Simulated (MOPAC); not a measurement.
**Run report: C2H4F3GaO (charge +1), geometry relaxation (part 1 of 4)**

System: C2H4F3GaO, charge +1, multiplicity 2.
Method: AM1, unrestricted (MOPAC 23.2.5).

The geometry was optimised with AM1.

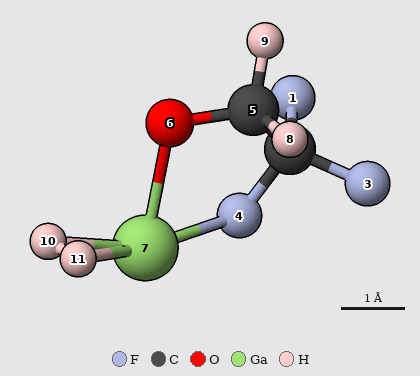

*The starting structure (ball-and-stick view, seen at a tilt; atoms are numbered from 1 in the order of the input). Sticks mark near contacts.*

### The input (c2h4f3gao.mop)
```
DOUBLET DISP UHF GNORM=0.05 CHARGE=1 CYCLES=300 AM1 AUX(PRECISION=6) THREADS=1
C2H4F3GaO

F      0.298643 +1    -1.096243 +1     2.130453 +1
C     -0.251921 +1    -0.876871 +1     0.904584 +1
F     -1.090747 +1    -1.929195 +1     0.687078 +1
F      0.808081 +1    -1.108508 +1     0.019055 +1
C     -0.865476 +1     0.574109 +1     0.642204 +1
O      0.055566 +1     1.409871 +1     0.102708 +1
Ga     1.138086 +1     0.317233 +1    -1.371750 +1
H     -1.760187 +1     0.411201 +1    -0.019442 +1
H     -1.166564 +1     0.970771 +1     1.652894 +1
H      1.452304 +1     2.029752 +1    -2.200038 +1
H      0.857160 +1     1.821636 +1    -2.539621 +1
```

Command:
```bash
mopac c2h4f3gao.mop
```

### The program's output
```
MOPAC v23.2.5
AM1 CALCULATION RESULTS

 *  AM1        - The AM1 Hamiltonian to be used
 *  DOUBLET    - SPIN STATE DEFINED AS A DOUBLET
 *  UHF        - UNRESTRICTED HARTREE-FOCK CALCULATION
 *
 *
 *
 *                 CHARGE ON SYSTEM = +1
 *
 *
 *
 *  THREADS=1  - MULTI-THREADING NOT USED
 *  CYCLES=    - DO A MAXIMUM OF 300 STEPS
 *  GNORM      - EXIT WHEN GRADIENT NORM DROPS BELOW 0.050
 *  AUX        - OUTPUT AUXILIARY INFORMATION
 *  DISP       - PRINT DISPERSION AND HYDROGEN BOND ENERGIES
DOUBLET DISP UHF GNORM=0.05 CHARGE=1 CYCLES=300 AM1 AUX(PRECISION=6) THREADS=1
 C2H4F3GaO

   ATOM   CHEMICAL          X               Y               Z
  NUMBER   SYMBOL      (ANGSTROMS)     (ANGSTROMS)     (ANGSTROMS)

     1       F          0.29864300  *  -1.09624300  *   2.13045300  *
     2       C         -0.25192100  *  -0.87687100  *   0.90458400  *
     3       F         -1.09074700  *  -1.92919500  *   0.68707800  *
     4       F          0.80808100  *  -1.10850800  *   0.01905500  *
     5       C         -0.86547600  *   0.57410900  *   0.64220400  *
     6       O          0.05556600  *   1.40987100  *   0.10270800  *
     7      Ga          1.13808600  *   0.31723300  *  -1.37175000  *
     8       H         -1.76018700  *   0.41120100  *  -0.01944200  *
     9       H         -1.16656400  *   0.97077100  *   1.65289400  *
    10       H          1.45230400  *   2.02975200  *  -2.20003800  *
    11       H          0.85716000  *   1.82163600  *  -2.53962100  *

          CARTESIAN COORDINATES

    NO.       ATOM           X           Y           Z

     1         F          0.2986     -1.0962      2.1305
     2         C         -0.2519     -0.8769      0.9046
     3         F         -1.0907     -1.9292      0.6871
     4         F          0.8081     -1.1085      0.0191
     5         C         -0.8655      0.5741      0.6422
     6         O          0.0556      1.4099      0.1027
     7        Ga          1.1381      0.3172     -1.3718
     8         H         -1.7602      0.4112     -0.0194
     9         H         -1.1666      0.9708      1.6529
    10         H          1.4523      2.0298     -2.2000
    11         H          0.8572      1.8216     -2.5396

           Empirical Formula: C2 H4 O F3 Ga  =    11 atoms

      MOLECULAR POINT GROUP   :   C1

 DOUBLET STATE CALCULATION

          UHF CALCULATION, NO. OF ALPHA ELECTRONS =   21
                           NO. OF BETA  ELECTRONS =   20

          Geometry optimization using EF

          DIAGONAL MATRIX USED AS START HESSIAN
```

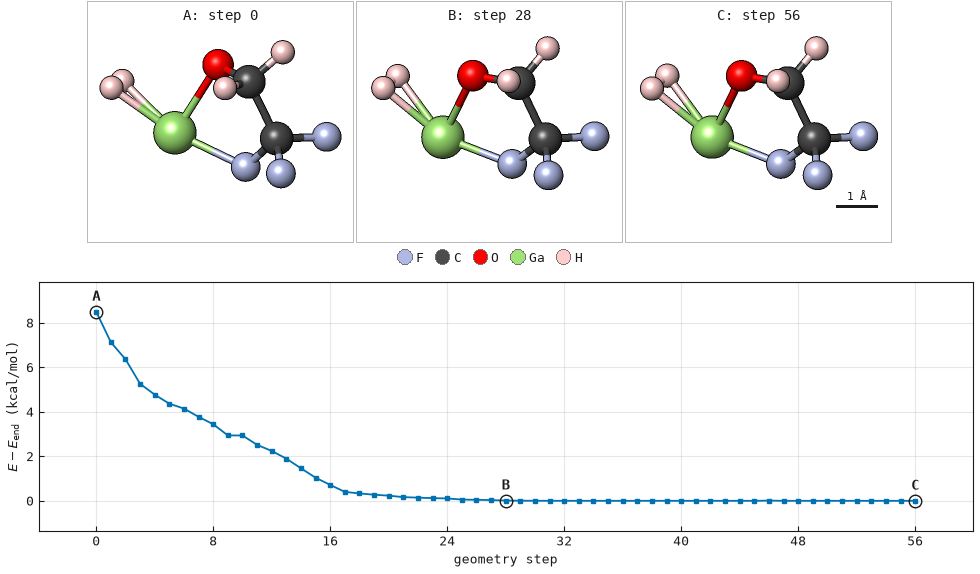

*Frames of the relaxation (ball-and-stick view, seen at a tilt) above the curves, on which the letters mark them (steps are counted from 0).*

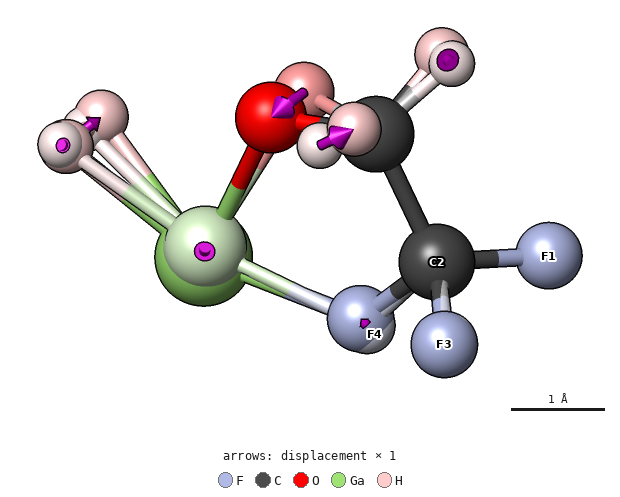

*Start (faint) and end (solid) with the displacements as pink arrows, at true length (ball-and-stick view, seen at a tilt). The two geometries are laid on each other by the best rigid fit.*

The energy falls by 8.50 kcal/mol in 56 geometry steps. Largest force component: 1.1 eV/Å at the start, 0.0011 eV/Å at the end. The largest move after the best rigid fit is that of O6, 0.61 Å. By element the largest moves are O 0.61 Å, H 0.48 Å, Ga 0.28 Å, F 0.10 Å, C 0.08 Å. Distances before and after: O6–Ga7 2.131 → 2.205 Å, F4–Ga7 2.019 → 1.998 Å, C2–C5 1.597 → 1.578 Å, C5–H8 1.125 → 1.143 Å. Among the angles that change: F4–Ga7–H10 161.8° → 146.7°, F4–Ga7–H11 161.1° → 146.7°, C5–O6–Ga7 107.7° → 121.5°. (Atoms are counted from 1 in the order of the input.)

```
 CYCLE:     1 TIME:   0.023 TIME LEFT:  2.00D  GRAD.:    61.580 HEAT: -43.38218
 CYCLE:     2 TIME:   0.008 TIME LEFT:  2.00D  GRAD.:    73.361 HEAT: -44.75322
 CYCLE:     3 TIME:   0.008 TIME LEFT:  2.00D  GRAD.:    71.345 HEAT: -45.51897
 CYCLE:     4 TIME:   0.008 TIME LEFT:  2.00D  GRAD.:    45.407 HEAT: -46.62152
 CYCLE:     5 TIME:   0.008 TIME LEFT:  2.00D  GRAD.:    23.837 HEAT: -47.10835
 CYCLE:     6 TIME:   0.000 TIME LEFT:  2.00D  GRAD.:    25.020 HEAT: -47.51636
 CYCLE:     7 TIME:   0.008 TIME LEFT:  2.00D  GRAD.:    43.065 HEAT: -47.73318
 CYCLE:     8 TIME:   0.008 TIME LEFT:  2.00D  GRAD.:    31.834 HEAT: -48.10744
 CYCLE:     9 TIME:   0.000 TIME LEFT:  2.00D  GRAD.:    38.311 HEAT: -48.43793
 CYCLE:    10 TIME:   0.008 TIME LEFT:  2.00D  GRAD.:    17.883 HEAT: -48.94009
 CYCLE:    11 TIME:   0.008 TIME LEFT:  2.00D  GRAD.:    33.138 HEAT: -48.94402
 CYCLE:    12 TIME:   0.000 TIME LEFT:  2.00D  GRAD.:    15.650 HEAT: -49.36484
 CYCLE:    13 TIME:   0.008 TIME LEFT:  2.00D  GRAD.:    14.243 HEAT: -49.63916
 CYCLE:    14 TIME:   0.000 TIME LEFT:  2.00D  GRAD.:    14.885 HEAT: -49.98443
 CYCLE:    15 TIME:   0.008 TIME LEFT:  2.00D  GRAD.:    12.871 HEAT: -50.41834
 CYCLE:    16 TIME:   0.008 TIME LEFT:  2.00D  GRAD.:    14.933 HEAT: -50.84184
 CYCLE:    17 TIME:   0.000 TIME LEFT:  2.00D  GRAD.:    13.860 HEAT: -51.16601
 CYCLE:    18 TIME:   0.008 TIME LEFT:  2.00D  GRAD.:     8.920 HEAT: -51.47875
 CYCLE:    19 TIME:   0.000 TIME LEFT:  2.00D  GRAD.:     9.996 HEAT: -51.54876
 CYCLE:    20 TIME:   0.008 TIME LEFT:  2.00D  GRAD.:     4.519 HEAT: -51.60600
 CYCLE:    21 TIME:   0.000 TIME LEFT:  2.00D  GRAD.:     4.471 HEAT: -51.64902
 CYCLE:    22 TIME:   0.008 TIME LEFT:  2.00D  GRAD.:     4.221 HEAT: -51.71348
 CYCLE:    23 TIME:   0.000 TIME LEFT:  2.00D  GRAD.:     3.054 HEAT: -51.73819
 CYCLE:    24 TIME:   0.008 TIME LEFT:  2.00D  GRAD.:     3.061 HEAT: -51.75919
 CYCLE:    25 TIME:   0.000 TIME LEFT:  2.00D  GRAD.:     3.284 HEAT: -51.77414
 CYCLE:    26 TIME:   0.016 TIME LEFT:  2.00D  GRAD.:     6.135 HEAT: -51.82405
 CYCLE:    27 TIME:   0.008 TIME LEFT:  2.00D  GRAD.:     6.816 HEAT: -51.83545
 CYCLE:    28 TIME:   0.000 TIME LEFT:  2.00D  GRAD.:     6.533 HEAT: -51.84788
 CYCLE:    29 TIME:   0.008 TIME LEFT:  2.00D  GRAD.:     2.585 HEAT: -51.86934
 CYCLE:    30 TIME:   0.000 TIME LEFT:  2.00D  GRAD.:     1.414 HEAT: -51.87524
 CYCLE:    31 TIME:   0.008 TIME LEFT:  2.00D  GRAD.:     0.658 HEAT: -51.87858
 CYCLE:    32 TIME:   0.000 TIME LEFT:  2.00D  GRAD.:     0.421 HEAT: -51.87982
 CYCLE:    33 TIME:   0.008 TIME LEFT:  2.00D  GRAD.:     0.340 HEAT: -51.88038
 CYCLE:    34 TIME:   0.000 TIME LEFT:  2.00D  GRAD.:     0.233 HEAT: -51.88052
 CYCLE:    35 TIME:   0.008 TIME LEFT:  2.00D  GRAD.:     0.230 HEAT: -51.88062
 CYCLE:    36 TIME:   0.000 TIME LEFT:  2.00D  GRAD.:     0.153 HEAT: -51.88067
 CYCLE:    37 TIME:   0.008 TIME LEFT:  2.00D  GRAD.:     0.176 HEAT: -51.88070
 CYCLE:    38 TIME:   0.000 TIME LEFT:  2.00D  GRAD.:     0.176 HEAT: -51.88073
 CYCLE:    39 TIME:   0.008 TIME LEFT:  2.00D  GRAD.:     0.741 HEAT: -51.87934
 CYCLE:    40 TIME:   0.000 TIME LEFT:  2.00D  GRAD.:     0.171 HEAT: -51.88072
 CYCLE:    41 TIME:   0.008 TIME LEFT:  2.00D  GRAD.:     0.200 HEAT: -51.88064
 CYCLE:    42 TIME:   0.000 TIME LEFT:  2.00D  GRAD.:     0.138 HEAT: -51.88073
 CYCLE:    43 TIME:   0.008 TIME LEFT:  2.00D  GRAD.:     0.166 HEAT: -51.88080
 CYCLE:    44 TIME:   0.000 TIME LEFT:  2.00D  GRAD.:     0.101 HEAT: -51.88083
 CYCLE:    45 TIME:   0.008 TIME LEFT:  2.00D  GRAD.:     0.120 HEAT: -51.88080
 CYCLE:    46 TIME:   0.000 TIME LEFT:  2.00D  GRAD.:     0.096 HEAT: -51.88084
 CYCLE:    47 TIME:   0.008 TIME LEFT:  2.00D  GRAD.:     2.647 HEAT: -51.87191
 CYCLE:    48 TIME:   0.000 TIME LEFT:  2.00D  GRAD.:     0.357 HEAT: -51.88014
 CYCLE:    49 TIME:   0.008 TIME LEFT:  2.00D  GRAD.:     0.178 HEAT: -51.88085
 CYCLE:    50 TIME:   0.000 TIME LEFT:  2.00D  GRAD.:     0.202 HEAT: -51.88087
 CYCLE:    51 TIME:   0.008 TIME LEFT:  2.00D  GRAD.:     0.163 HEAT: -51.88095
 CYCLE:    52 TIME:   0.000 TIME LEFT:  2.00D  GRAD.:     0.152 HEAT: -51.88085
 CYCLE:    53 TIME:   0.008 TIME LEFT:  2.00D  GRAD.:     0.061 HEAT: -51.88100
 CYCLE:    54 TIME:   0.000 TIME LEFT:  2.00D  GRAD.:     0.070 HEAT: -51.88101
 CYCLE:    55 TIME:   0.008 TIME LEFT:  2.00D  GRAD.:     0.063 HEAT: -51.88102
 CYCLE:    56 TIME:   0.000 TIME LEFT:  2.00D  GRAD.:     0.080 HEAT: -51.88100
 CYCLE:    57 TIME:   0.008 TIME LEFT:  2.00D  GRAD.:     0.044 HEAT: -51.88103

     GRADIENT =  0.04409 IS LESS THAN CUTOFF =  0.05000

 -------------------------------------------------------------------------------
 DOUBLET DISP UHF GNORM=0.05 CHARGE=1 CYCLES=300 AM1 AUX(PRECISION=6) THREADS=1
 C2H4F3GaO

     GEOMETRY OPTIMISED USING EIGENVECTOR FOLLOWING (EF).
     SCF FIELD WAS ACHIEVED

                              AM1 CALCULATION

          FINAL HEAT OF FORMATION =        -51.88103 KCAL/MOL =    -217.07024 KJ/MOL

          TOTAL ENERGY            =     -49380.75318 KCAL/MOL = ELECTRONIC ENERGY + CORE-CORE REPULSION
          ENERGY OF ATOMS         =      49328.87215 KCAL/MOL
                              SUM =        -51.88103 KCAL/MOL
          DISPERSION ENERGY       =          0.00000 KCAL/MOL
                              SUM =        -51.88103 KCAL/MOL = FINAL HEAT OF FORMATION

          TOTAL ENERGY            =      -2141.35213 EV
          ELECTRONIC ENERGY       =      -6485.50882 EV
          CORE-CORE REPULSION     =       4344.15669 EV
          COSMO AREA              =        139.00 SQUARE ANGSTROMS
          COSMO VOLUME            =        129.26 CUBIC ANGSTROMS

          GRADIENT NORM           =          0.04409          =       0.01329 PER ATOM
          IONIZATION POTENTIAL    =         17.278471 EV
          ALPHA SOMO LUMO (EV)    =        -17.278 -6.882
          BETA  SOMO LUMO (EV)    =        -17.524 -7.625
          NO. OF ALPHA ELECTRONS  =         21
          NO. OF BETA  ELECTRONS  =         20
          MOLECULAR WEIGHT        =        170.7832         POINT GROUP:  Cs

          MOLECULAR DIMENSIONS (Angstroms)

            Atom       Atom       Distance
            H    10    F     3     5.46181
           Ga     7    H     9     3.40979
            F     1    H     8     3.01686

          SCF CALCULATIONS        =         63

          WALL-CLOCK TIME         =      0.297 SECONDS
          COMPUTATION TIME        =      0.291 SECONDS

   ATOM   CHEMICAL          X               Y               Z
  NUMBER   SYMBOL      (ANGSTROMS)     (ANGSTROMS)     (ANGSTROMS)

     1       F          0.35074557  *  -1.13374755  *   2.11249642  *
     2       C         -0.28166519  *  -0.88004578  *   0.94126657  *
     3       F         -1.14382658  *  -1.89734347  *   0.70077536  *
     4       F          0.71376773  *  -1.02110221  *  -0.03651405  *
     5       C         -0.88017533  *   0.57230763  *   0.78919684  *
     6       O         -0.27018834  *   1.23491311  *  -0.21273233  *
     7      Ga          1.33559958  *   0.30029081  *  -1.40037607  *
     8       H         -2.00183499  *   0.52631708  *   0.57229109  *
     9       H         -0.75028096  *   1.16641828  *   1.75746573  *
    10       H          1.42462022  *   2.14640577  *  -1.92267451  *
    11       H          0.93231049  *   1.89445397  *  -2.39270754  *

                             CARTESIAN COORDINATES

   1    F        0.350745566    -1.133747554     2.112496416
   2    C       -0.281665194    -0.880045775     0.941266569
   3    F       -1.143826584    -1.897343467     0.700775365
   4    F        0.713767730    -1.021102213    -0.036514050
   5    C       -0.880175330     0.572307631     0.789196841
   6    O       -0.270188338     1.234913114    -0.212732330
   7   Ga        1.335599583     0.300290807    -1.400376075
   8    H       -2.001834985     0.526317078     0.572291092
   9    H       -0.750280956     1.166418275     1.757465730
  10    H        1.424620220     2.146405770    -1.922674507
  11    H        0.932310487     1.894453975    -2.392707541

           Empirical Formula: C2 H4 O F3 Ga  =    11 atoms

      MOLECULAR POINT GROUP   :   Cs

          ALPHA EIGENVALUES
 -58.30184 -54.93477 -54.12105 -45.83084 -35.50665 -30.35129 -25.61351 -25.28340
 -25.19731 -23.42244 -23.35059 -21.67634 -21.55348 -21.26036 -20.71569 -20.04503
 -19.85936 -19.58782 -18.44021 -17.78843 -17.27847  -6.88209  -5.39671  -4.70441
  -4.12569  -3.06428  -2.63526  -2.04328  -2.01744  -1.85748  -1.61699  -1.47903

           BETA EIGENVALUES
 -58.29793 -54.93445 -54.12084 -43.80156 -34.71817 -30.04243 -25.47665 -25.19539
 -24.98064 -23.15651 -21.54720 -21.50034 -21.23510 -21.00057 -20.35420 -19.95867
 -19.85315 -19.57604 -17.53751 -17.52375  -7.62467  -6.73677  -5.40628  -4.69776
  -4.12021  -2.97886  -2.35519  -2.01755  -1.88521  -1.79662  -1.42978  -1.33119

              NET ATOMIC CHARGES AND DIPOLE CONTRIBUTIONS

  ATOM NO.   TYPE          CHARGE      No. of ELECS.   s-Pop       p-Pop
    1          F          -0.086012        7.0860     1.92303     5.16298
    2          C           0.395741        3.6043     1.21876     2.38550
    3          F          -0.085995        7.0860     1.92302     5.16297
    4          F          -0.129282        7.1293     1.85571     5.27357
    5          C          -0.105579        4.1056     1.26536     2.84022
    6          O          -0.118751        6.1188     1.88494     4.23381
    7         Ga           0.400332        2.5997     0.01519     2.58447
    8          H           0.251570        0.7484     0.74843
    9          H           0.251613        0.7484     0.74839
   10          H           0.113188        0.8868     0.88681
   11          H           0.113176        0.8868     0.88682
 DIPOLE           X         Y         Z       TOTAL
 POINT-CHG.    -1.579     5.001    -1.022     5.342
 HYBRID         0.367    -0.347    -0.200     0.543
 SUM           -1.212     4.654    -1.222     4.962

          ATOMIC ORBITAL ELECTRON POPULATIONS

     Atom    s        px        py        pz
    1  F   1.92303   1.79321   1.93317   1.43660
    2  C   1.21876   0.75060   0.90172   0.73317
    3  F   1.92302   1.67546   1.56387   1.92365
    4  F   1.85571   1.68617   1.91920   1.66820
    5  C   1.26536   1.00784   0.87876   0.95361
    6  O   1.88494   1.40357   1.60667   1.22356
    7 Ga   0.01519   1.04335   0.54026   1.00086
    8  H   0.74843
    9  H   0.74839
   10  H   0.88681
   11  H   0.88682

                    (SZ)    =    0.500000
                    (S**2)  =    0.755761

          ATOMIC ORBITAL SPIN POPULATIONS

    Atom   Total    s     px     py     pz
         Atomic
    1  F -0.0000  0.000 -0.000  0.000 -0.000
    2  C -0.0050 -0.002 -0.000 -0.002 -0.000
    3  F -0.0000  0.000  0.000 -0.000 -0.000
    4  F -0.0005 -0.000  0.000 -0.001  0.000
    5  C -0.0274 -0.010 -0.004 -0.003 -0.010
    6  O  0.8379  0.013  0.376  0.107  0.341
    7 Ga  0.0091 -0.000  0.003  0.001  0.005
    8  H  0.0933  0.093
    9  H  0.0933  0.093
   10  H -0.0004 -0.000
   11  H -0.0004 -0.000

 *                    *
 * JOB ENDED NORMALLY *
 *                    *

 TOTAL JOB TIME:             0.30 SECONDS

 == MOPAC DONE ==
```

### Trajectory as extended XYZ (Å, eV, eV/Å), 57 frames, from step=0 to step=56
```
11
Properties=species:S:1:pos:R:3:forces:R:3 step=0 energy=-1.88123
F     0.2986   -1.0962    2.1305   -0.1583   0.3991  -0.2376
C    -0.2519   -0.8769    0.9046   -0.0345  -0.8958   0.2064
F    -1.0907   -1.9292    0.6871    0.0120   0.4775  -0.0665
F     0.8081   -1.1085    0.0191    0.0441   0.5077  -0.2239
C    -0.8655    0.5741    0.6422    1.1289  -0.7064   1.1122
O     0.0556    1.4099    0.1027   -0.9125  -0.2342  -0.2964
Ga    1.1381    0.3172   -1.3718    0.5929  -0.2873  -0.4367
H    -1.7602    0.4112   -0.0194   -0.4157   0.4629  -0.3806
H    -1.1666    0.9708    1.6529   -0.3427   0.2797   0.2679
H     1.4523    2.0298   -2.2000    0.2342   0.0348   0.1001
H     0.8572    1.8216   -2.5396   -0.1484  -0.0380  -0.0449
11
Properties=species:S:1:pos:R:3:forces:R:3 step=1 energy=-1.94068
F     0.2904   -1.0826    2.1223    0.5572  -0.2266   1.1303
C    -0.2552   -0.9021    0.9145    0.4261   1.1171  -0.6549
F    -1.0928   -1.9150    0.6805   -0.8547  -0.8963  -0.3100
F     0.8073   -1.0916    0.0140   -0.0112   0.2443  -0.0968
C    -0.8483    0.5538    0.6920    0.1050   0.0533  -1.1036
O     0.0362    1.4042    0.0896   -1.0629  -0.8337   0.1858
Ga    1.1490    0.3128   -1.3796    0.4948  -0.1448  -0.3943
H    -1.7682    0.4246   -0.0391    0.5822   0.4325   0.5881
H    -1.1741    0.9790    1.6644   -0.3134   0.2655   0.5953
H     1.4566    2.0313   -2.1936   -0.0004  -0.0395  -0.0254
H     0.8548    1.8209   -2.5407    0.0771   0.0283   0.0854
11
Properties=species:S:1:pos:R:3:forces:R:3 step=2 energy=-1.97389
F     0.2926   -1.0792    2.1603   -0.4538   0.0088  -1.4193
C    -0.2523   -0.8960    0.9008    0.5796  -0.2226   1.6167
F    -1.1073   -1.9181    0.6704    0.0228  -0.0631  -0.0429
F     0.8049   -1.0732    0.0056    0.1551  -0.0628   0.0285
C    -0.8308    0.5429    0.6955   -1.5299   0.0633   0.4860
O     0.0101    1.3844    0.0983    0.3247   0.2831  -0.6811
Ga    1.1613    0.3100   -1.3964    0.3894  -0.0350  -0.2953
H    -1.7671    0.4462   -0.0264    0.4008   0.2653   0.6063
H    -1.1829    0.9919    1.6983    0.0436  -0.2625  -0.3506
H     1.4603    2.0322   -2.1887   -0.0781  -0.0452  -0.0699
H     0.8538    1.8221   -2.5362    0.1458   0.0707   0.1215
11
Properties=species:S:1:pos:R:3:forces:R:3 step=3 energy=-2.02170
F     0.2914   -1.0819    2.1468    0.2418  -0.2163   0.2577
C    -0.2451   -0.8908    0.9259   -0.5674  -0.7104  -0.7136
F    -1.1123   -1.9236    0.6688    0.6561   0.6968   0.1902
F     0.8055   -1.0723    0.0067   -0.1663   0.1050   0.2972
C    -0.8441    0.5452    0.6980   -0.6301   0.1098   0.5404
O     0.0092    1.3834    0.0921    0.0499   0.0487  -0.4814
Ga    1.1663    0.3105   -1.4001    0.3502  -0.1108  -0.2084
H    -1.7605    0.4532   -0.0093    0.0013   0.1474   0.2906
H    -1.1835    0.9903    1.6986   -0.0057  -0.1233  -0.2140
H     1.4596    2.0316   -2.1892    0.0352   0.0063  -0.0078
H     0.8555    1.8238   -2.5322    0.0350   0.0467   0.0493
11
Properties=species:S:1:pos:R:3:forces:R:3 step=4 energy=-2.04281
F     0.2928   -1.0871    2.1476    0.0976  -0.1440  -0.0634
C    -0.2488   -0.8998    0.9189   -0.1234   0.3145   0.1681
F    -1.1068   -1.9159    0.6714   -0.0228  -0.1545  -0.0427
F     0.8037   -1.0715    0.0122    0.0605   0.1401  -0.0150
C    -0.8572    0.5476    0.7083    0.3252   0.1773  -0.2122
O     0.0107    1.3847    0.0836   -0.4538  -0.4184  -0.0348
Ga    1.1696    0.3107   -1.4029    0.3167  -0.1570  -0.1567
H    -1.7582    0.4562    0.0000   -0.1915   0.1331   0.1430
H    -1.1833    0.9872    1.6944   -0.0771   0.0440   0.1806
H     1.4593    2.0318   -2.1891    0.0961   0.0352   0.0239
H     0.8565    1.8252   -2.5301   -0.0276   0.0296   0.0092
```
